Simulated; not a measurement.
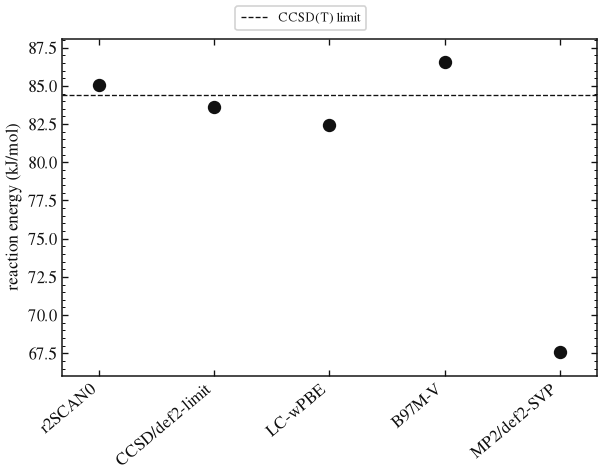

Electronic reaction energy of CH₈NPSSi (C[SiH2]NPS) + SiN₂H₅F (N[SiH](N)F) → CH₇FN₂Si (CN[SiH](N)F) + SiPNH₆S ([SiH3]NPS) (SMILES in brackets) at several levels (functionals in def2-TZVPP unless a basis is named), isolated molecules at PBE0-D4 triple-zeta geometries, minima by their frequencies, no zero-point or thermal terms. The line is frozen-core CCSD(T) at the basis limit (MP2 extrapolated from triple and quadruple zeta, plus CCSD(T) less MP2 in a smaller set). No dispersion term is added to r2SCAN0 and LC-wPBE. The distance of MP2/def2-SVP to the limit includes basis error.

Question: Which level comes closest to the line (CCSD(T) limit), and which misses most?

Answer: Closest r2SCAN0 (85.1 kJ/mol), against 84.4 kJ/mol; farthest MP2/def2-SVP (67.6 kJ/mol).

Question: Give the values.

Answer:
| level | kJ/mol | less CCSD(T) limit |
| --- | --- | --- |
| r2SCAN0 | 85.1 | 0.7 |
| CCSD/def2-limit | 83.6 | −0.8 |
| LC-wPBE | 82.4 | −2.0 |
| B97M-V | 86.6 | 2.2 |
| MP2/def2-SVP | 67.6 | −16.8 |
| CCSD(T) limit | 84.4 | 0.0 |

Note: one conformer of each flexible molecule.
